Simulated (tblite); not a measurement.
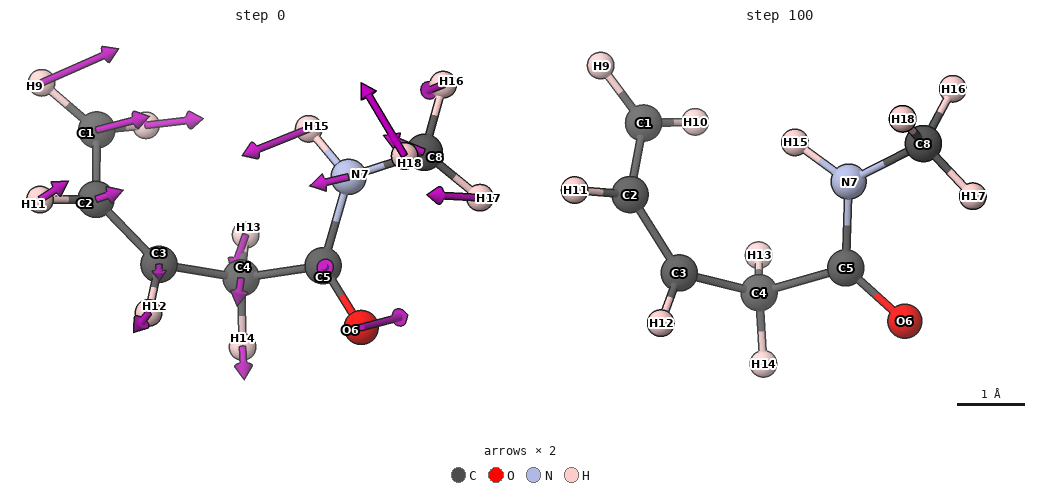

The structure of C₆H₁₀NO (multiplicity 2) before (left) and after (right) a relaxation, at one scale. The purple arrows give the displacements, magnified 2 times.

Style: ball-and-stick. Shown at a tilt.

Level of theory: tblite 0.8.0, GFN2-xTB geometry optimisation, gas phase. 

What changed between the two?

H9 moves most after the best rigid fit: 0.69 Å. By element the largest moves are H 0.69 Å, O 0.64 Å, C 0.46 Å, N 0.31 Å. Some distances before and after: C1–C2 1.428 → 1.369 Å, C5–N7 1.390 → 1.345 Å, C2–C3 1.361 → 1.385 Å, C4–C5 1.521 → 1.543 Å. Bond angles that change, for instance: H13–C4–H14 105.9° → 109.1°, C2–C1–H9 117.9° → 120.9°, C5–C4–H13 110.0° → 107.3°. Groups turn about N7–C8 by about 40°, C4–C5 by about 25°. After 100 geometry steps the energy has fallen by 5.38 kcal/mol.

Cost: the GFN2-xTB geometry optimisation behind this (18 atoms in its input) took 0.64 s of wall time on one thread of Arm Neoverse V1, with a peak memory of 0.17 GiB. The host was shared, so the time is rough.
